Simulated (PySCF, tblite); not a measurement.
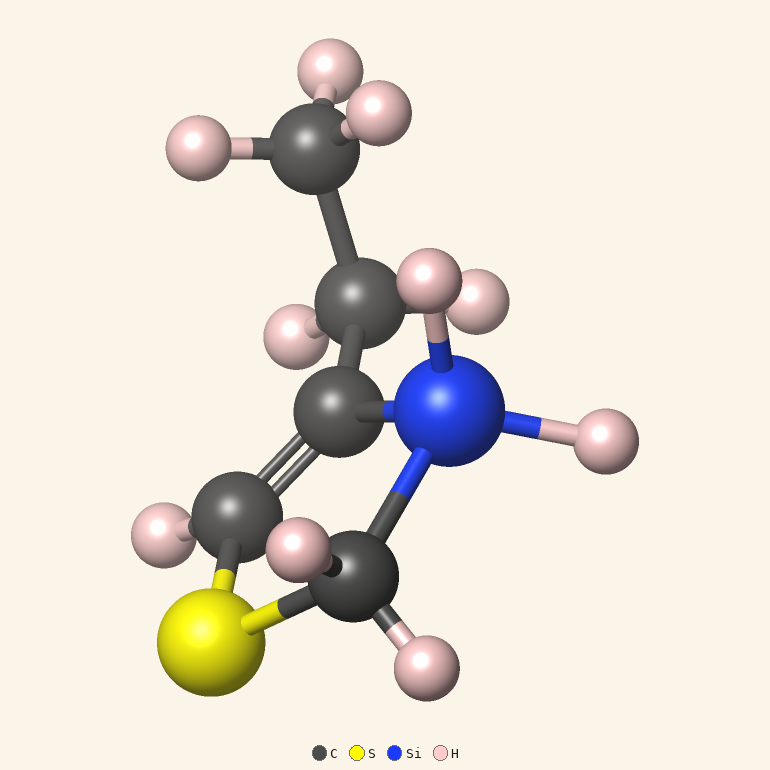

Ball-and-stick drawing of a structure.

Computed geometry: GFN2-xTB optimisation. A GFN2-xTB frequency run at this geometry shows a minimum.

**Which formula does it have?**

C5H10SSi, 17 atoms: 5 carbon, 10 hydrogen, 1 sulfur and 1 silicon.

**Name functional groups in it.**

Among them: alkene, thioether, Si–H bond.

**Give the symmetry (Schoenflies symbol).**

C1.

**Describe its rings.**

Independent rings (smallest set): 1 of 5 members.

The parts below concern this one geometry. Atoms keep their numbers from picture to picture.

### NMR shielding

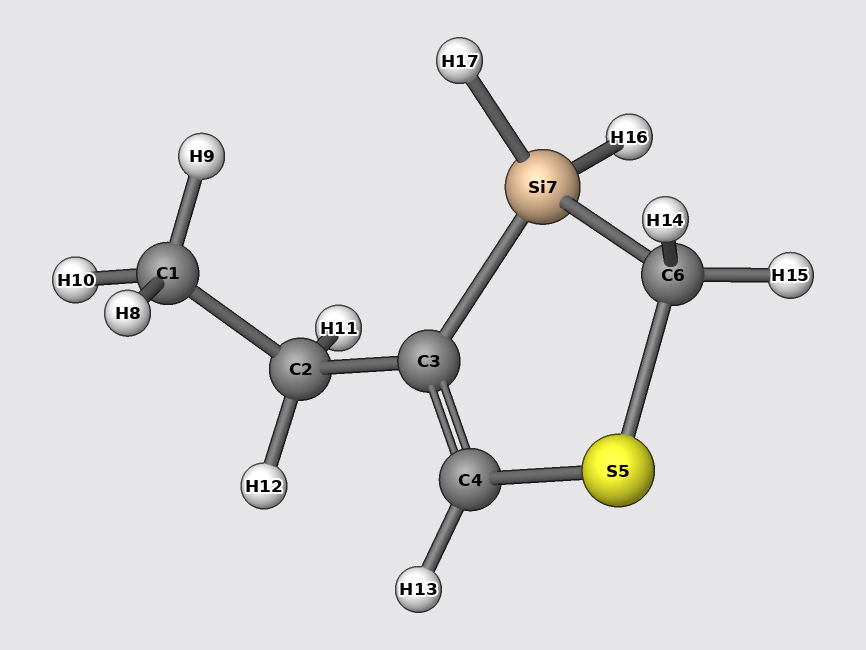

The questions are on isotropic NMR shieldings of the C atoms. A GFN2-xTB frequency run at this geometry shows a minimum. Level of theory: GIAO PBE0/pcSseg-1 NMR shielding, non-relativistic, gas phase (PySCF 2.14.0).

**Which C atom is the most shielded (lowest chemical shift)?**

C6 (174.3 ppm).

**Which C atom is the least shielded (highest chemical shift)?**

C4 (34.2 ppm).

**How wide is the range of C shifts?**

140.1 ppm.

List the isotropic NMR shieldings of the C atoms.

| atom | σ (ppm) |
| --- | --- |
| C1 | 167.8 |
| C2 | 154.6 |
| C3 | 52.6 |
| C4 | 34.2 |
| C6 | 174.3 |

### Dipole moment

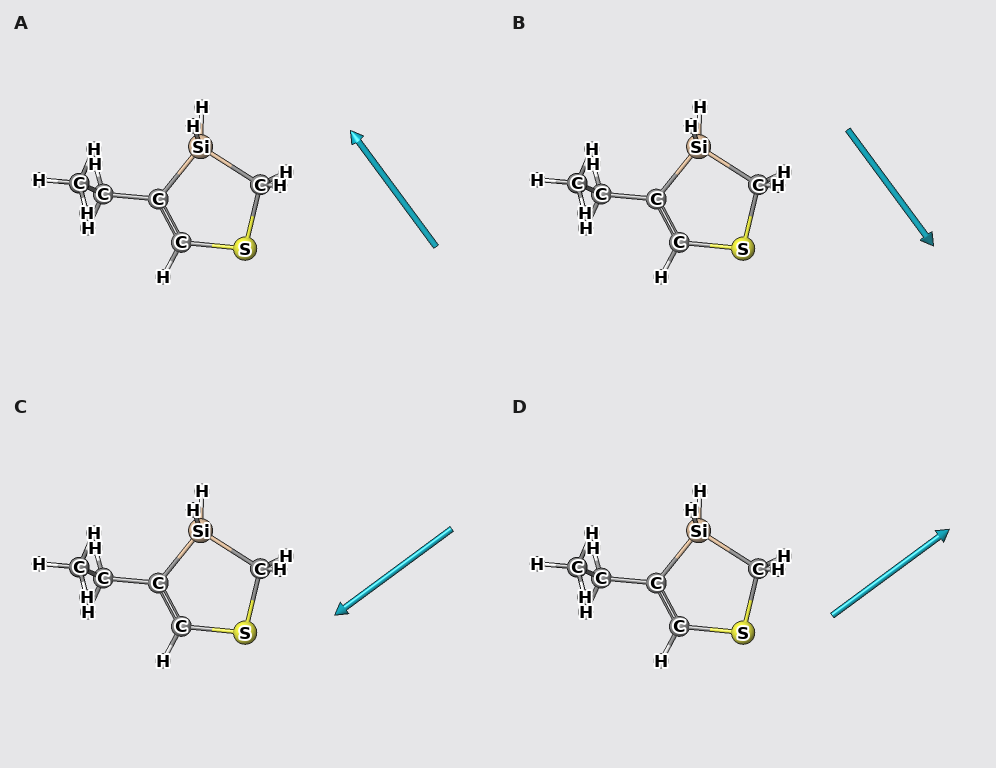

The same molecule four times, each with an arrow. A GFN2-xTB frequency run at this geometry shows a minimum. Method: PBE0/def2-SVPD, gas phase (PySCF 2.14.0).

**Which arrow points along the dipole moment, from the negative to the positive end?**

A. The dipole moment is 1.21 D.

### Excitation

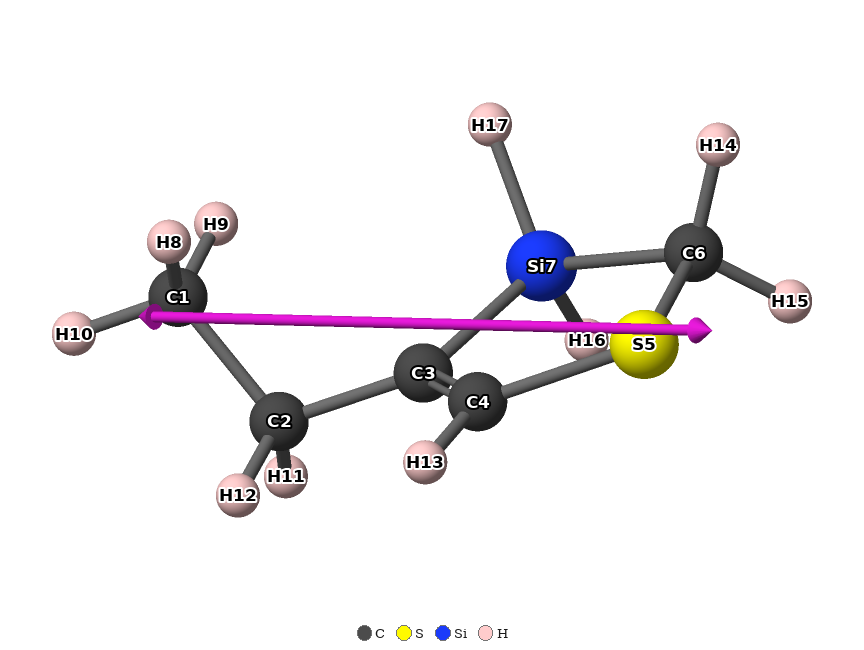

The double arrow shows the direction of the transition dipole to excited singlet state 2 (its length means nothing). A GFN2-xTB frequency run at this geometry shows a minimum. Level of theory: TDDFT PBE0/def2-SVPD, vertical, gas phase, core orbitals frozen in the response (PySCF 2.14.0).

**How is the transition polarised?**

Nearly parallel to the C6–Si7 bond.

**Give its energy, strength and character.**

4.88 eV (254 nm), oscillator strength 0.16, mainly HOMO → LUMO (weight 0.95); transition dipole 2.93 D.

### Ring current

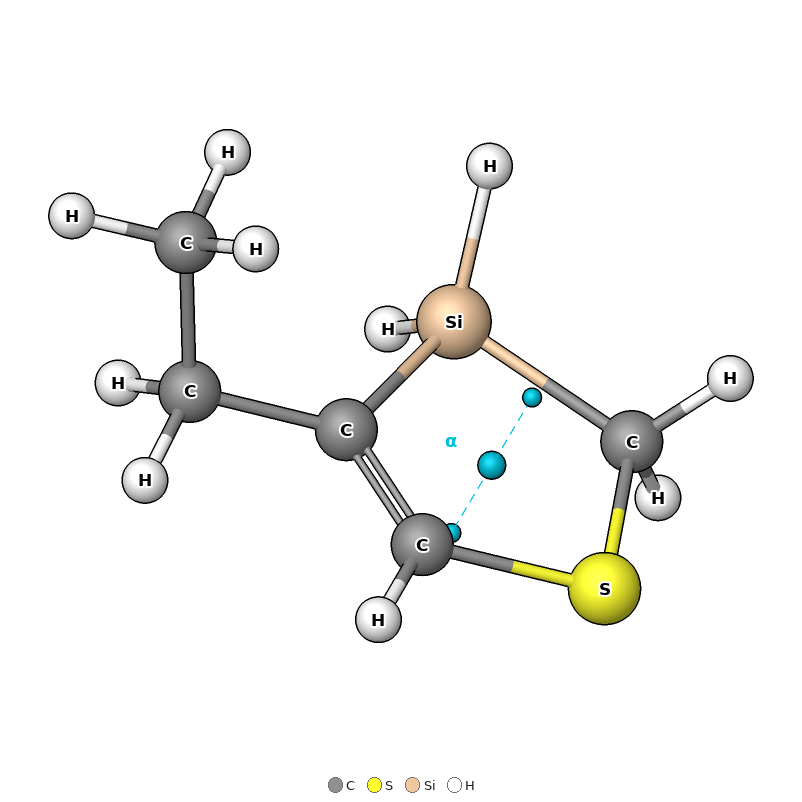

The small points mark where nucleus-independent chemical shifts (NICS) were computed: at the centre of each lettered ring and 1 Å above and below it. A GFN2-xTB frequency run at this geometry shows a minimum. Method: GIAO PBE0/pcSseg-1 NMR shielding, non-relativistic, gas phase (PySCF 2.14.0).

Give NICS(0), NICS(1) and the out-of-plane component NICS(1)zz for each ring (means of the two sides).

```csv
ring,members,NICS(0),NICS(1),NICS(1)zz
α,C3SSi,−4.6,−2.9,−0.9
```

Values in ppm.

**What do the values say about the ring currents?**

Ring α: weak, as in a non-aromatic ring. NICS is one index among several.

The geometry is semi-empirical. Around Si such bond lengths and angles can be off by a tenth of an ångström or more and by several degrees, and values that hang on the shape move with them.

Wall-clock times with 17 atoms in the input: PBE0/pcSseg-1 NMR shielding in PySCF, 64 s; TDDFT PBE0/def2-SVPD in PySCF, 90 s. They ran on one thread of Arm Neoverse N1. The hosts were shared with other jobs.
